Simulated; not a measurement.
**Al2H5S (charge +1): density, localisation and related maps**

```yaml
atoms:
  - { symbol: Al, position_ang: [-1.4942, 1.1120, -0.9277] }
  - { symbol: S, position_ang: [0.6508, 0.4028, -0.3490] }
  - { symbol: Al, position_ang: [1.1060, -1.5376, 0.8614] }
  - { symbol: H, position_ang: [-2.3131, -0.1462, -1.3665] }
  - { symbol: H, position_ang: [-1.5944, 2.6636, -0.7587] }
  - { symbol: H, position_ang: [1.2342, 1.4261, 0.3182] }
  - { symbol: H, position_ang: [2.2524, -1.2560, 1.8875] }
  - { symbol: H, position_ang: [0.1582, -2.6648, 0.3347] }
```

These are results of RKS PBE0-D4/def2-SVP, not measurements.

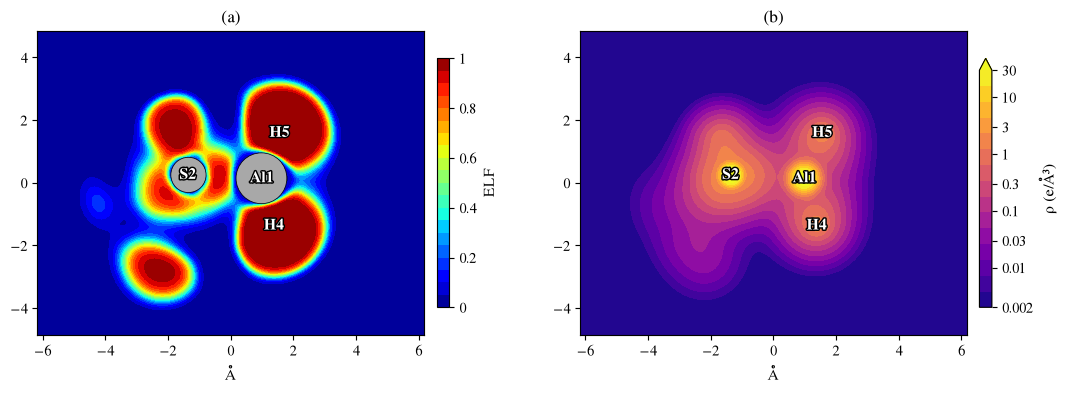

Figure 1. (a) electron localisation function; (b) total electron density on the plane of atoms S2, Al1 and H4. Grey discs cover the atomic cores in the ELF map.

### What does the map show?

- The plane passes through Al, S and H nuclei.
- Al–S (2.33 Å): the density is about 0.5 e/Å³ at the midpoint; the ELF peaks at about 0.95 between the atoms: a polar covalent bond.
- Al–H (1.56 Å): the density is about 0.58 e/Å³ at the midpoint; the ELF climbs to about 1 towards the hydrogen.

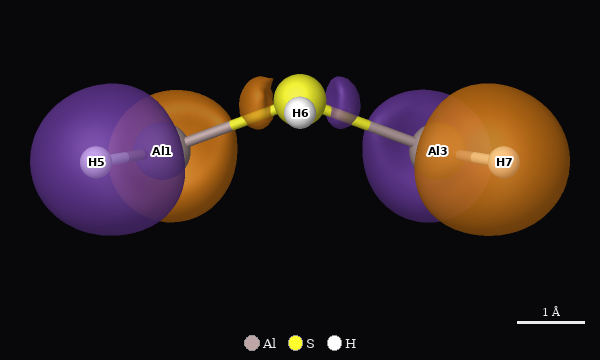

Figure 2. The HOMO at ±0.1 Å⁻³ᐟ² (orange and purple are the two phases), seen from one side.

### What is the character of this orbital?

Its weight (Hirshfeld) is mainly on Al1 (about 20 %), Al3 (about 20 %), H7 (about 20 %), H5 (about 20 %), H8 (about 10 %) and H4 (about 10 %). Its energy is −13.69 eV.

The PBE0-D4/def2-SVP relaxation behind this (8 atoms in its input) took 15 s (wall time) on one thread of AMD EPYC 9R14 (Zen 4). Command: `dft run input.yaml --threads 1 --pin off --max-ram 2048MiB --backend cpu --events-out ev --progress --plain --runs-dir out`. The host was shared, and the program was a development build.
